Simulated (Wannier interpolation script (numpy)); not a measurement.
# Spin Hall conductance of a 1T TaSe₂ monolayer

A single layer of TaSe₂ in the 1T form, a = 3.506 Å in the plane, relaxed without spin–orbit coupling. Bands with spin–orbit coupling from PBE in the unnamed code were turned into Wannier functions on 5 × 5 × 1 k-points and interpolated to 170 × 170 × 1 for the sum, with Fermi occupations at 100 K. The spin points along the normal z, the current along x and the field along y; exchanging x and y turns the sign.

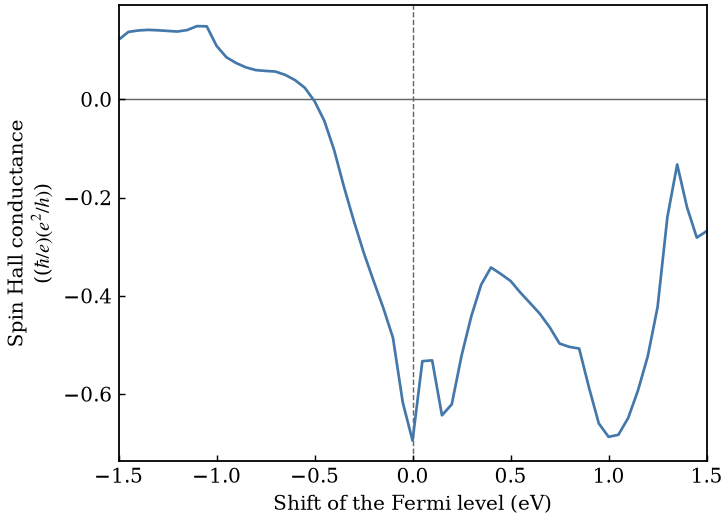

At the Fermi level the spin Hall conductance is −0.69 (ħ/e)(e²/h), and between −0.69 and −0.49 within 0.1 eV to either side. The curve lies farthest from zero at 0.00 eV, with −0.69 (ħ/e)(e²/h). Shifting the Fermi level leaves the bands as they are, which real doping does only roughly. What impurities add to the effect isn't part of this sum.

Values given without a source come from calculations.

Run time: 6.5 s on 4 threads of Arm Neoverse V2, shared host (Wannier interpolation script, sums over meshes up to 170×170×1, PBE, spin-orbit, TaSe2, 3 atoms, k-mesh 5×5×1, cutoff 940 eV). The earlier runs whose files it reads are not counted.
